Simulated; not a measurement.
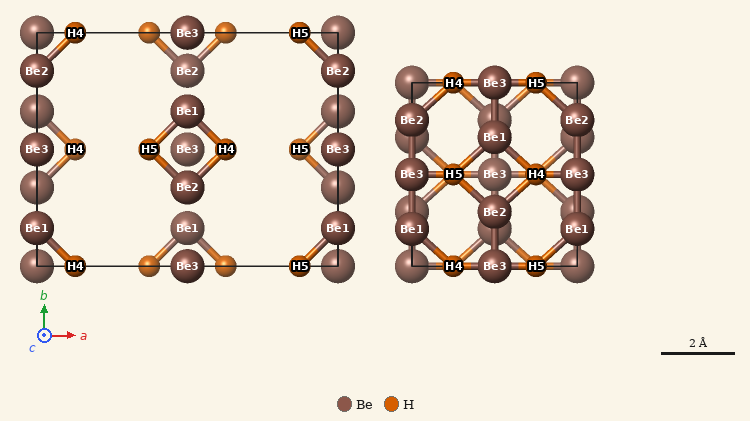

Two geometries of a crystal of Be$_{3}$H$_{2}$ (built on the random type) (coarse preliminary run), drawn at one scale. One is the start of a relaxation, the other its converged end. A ball-and-stick model of the conventional cell (4 times the calculation's cell), seen along the c axis. Lengths and directions refer to the drawn axes.

Theory: DFT PBE, scalar-relativistic, plane waves, PAW. Settings: plane-wave cutoff 420 eV; k-point mesh 6 × 6 × 6; occupations gaussian; smearing width 0.1 eV; no spin polarisation; cell and atoms relaxed; force threshold 0.04 eV/Å; at most 70 steps.

### Which one is relaxed?

The left one is the relaxed one. Case: random cell with space group Fmmm (No. 69). The largest moves relative to the cell, 1.02 Å, are those of H4 and H5. H4 goes along −a. By element the largest moves are H 1.02 Å, Be 0.26 Å. The volume changes by +19.2 %, with a 4.546 → 8.276 Å (+82.1 %), b 5.046 → 6.420 Å (+27.2 %), c 7.177 → 3.694 Å (−48.5 %). Some distances before and after: Be3–H4 1.136 → 3.086 Å, Be1–Be3 1.496 → 2.164 Å, Be1–H4 1.532 → 1.483 Å. Near contacts open: Be1–Be3 (1.50 → 2.16 Å), Be2–Be3 (1.50 → 2.16 Å), Be3–H4 (1.14 → 3.09 Å), Be3–H5 (1.14 → 3.09 Å). Bond angles that change, for instance: H4–Be2–H5 95.8° → 90.3°, Be1–H4–Be2 84.2° → 89.7°. The space group stays Fmmm (No. 69). The energy falls by 8.332 eV per cell of the calculation in 27 accepted moves (29 points after the start). The largest force component goes from 7.7 to 0.0019 eV/Å. The pressure goes from 44.27 to 0.06 GPa. At 2 points the geometry stayed and the basis and grid were re-selected for the new cell (energy shift of 0.141 eV per cell of the calculation at most each time).

The PBE cell relaxation behind this (5 atoms in its input) took 22 s of wall time on one thread of Intel Xeon 6975P-C (Granite Rapids), with a peak memory of 0.37 GiB. Launch command: `dft run input.yaml --threads 1 --pin off --max-ram 2560MiB --backend cpu --events-out ev --progress --plain --runs-dir out`. The host was shared, so the time is rough. The program was a development build.
